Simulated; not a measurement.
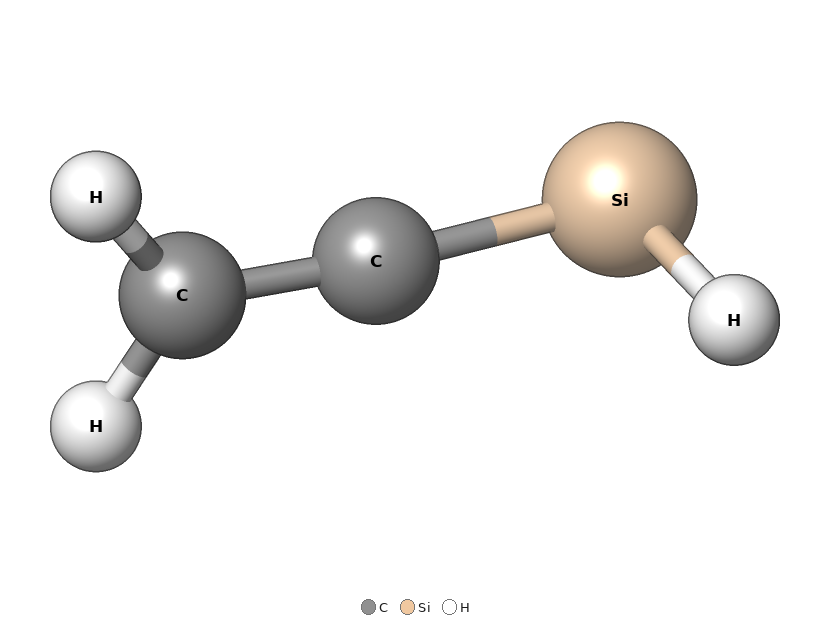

Rendered structure (ball-and-stick style).

Charge −1, singlet. Computed geometry: PBE0-D4/def2-TZVPD optimisation. No frequency run is at hand to confirm it as a minimum.

**Count the atoms of each element.**

C₂H₃Si⁻, 6 atoms: 2 carbon, 3 hydrogen and 1 silicon.

**Give the symmetry (Schoenflies symbol).**

Cs.

**How many bonds of each kind are drawn?**

2 C–H, 1 C–C, 1 C–Si, 1 Si–H. Sticks follow a distance rule.

**How many sets of symmetry-equivalent atoms are there?**

5: 1 C, 1 C, 1 Si, 2 H, 1 H.

Timing: the PBE0-D4/def2-TZVPD run behind this (6 atoms in its input) took 19 s of wall time on 2 threads of Intel Xeon Platinum 8259CL. The host was shared, and the program was a development build.
